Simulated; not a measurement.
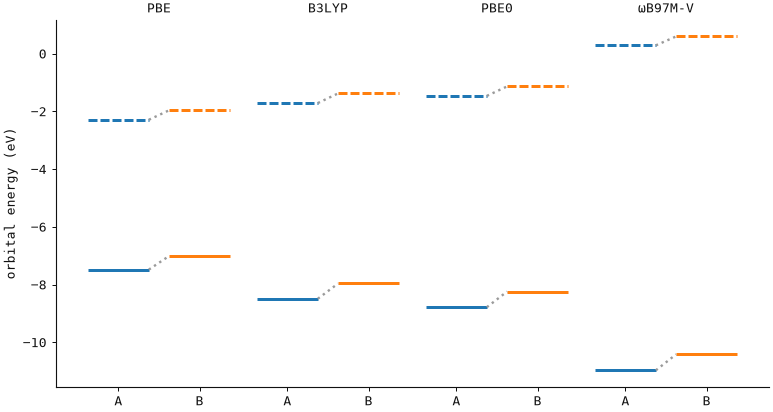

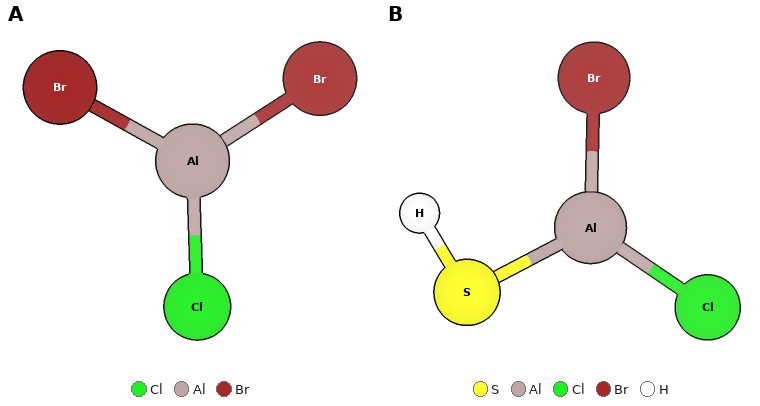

One change: A, AlBr₂Cl (SMILES [Cl][Al]([Br])[Br]), becomes B, AlHSBrCl (SMILES [SH][Al]([Cl])[Br]). Br on Al is replaced by SH. HOMO (solid) and LUMO (dashed) computed in def2-TZVPP at PBE0-D4/def2-TZVP geometries, both minima by their frequencies, gas phase. Empty levels above zero depend strongly on the basis.

> What does the change do to HOMO and LUMO?

PBE: the HOMO rises by 0.47 eV, the LUMO rises by 0.33 eV, and the separation goes from 5.19 to 5.05 eV. B3LYP: the HOMO rises by 0.53 eV, the LUMO rises by 0.34 eV, and the separation goes from 6.78 to 6.59 eV. PBE0: the HOMO rises by 0.54 eV, the LUMO rises by 0.33 eV, and the separation goes from 7.32 to 7.11 eV. ωB97M-V: the HOMO rises by 0.55 eV, the LUMO rises by 0.31 eV, and the separation goes from 11.26 to 11.01 eV.

> Do the functionals agree on the effect?

They agree on the direction for both levels; the HOMO shift lies between 0.47 and 0.55 eV and the LUMO shift between 0.31 and 0.34 eV, while the separations themselves differ by up to 6.1 eV between functionals.
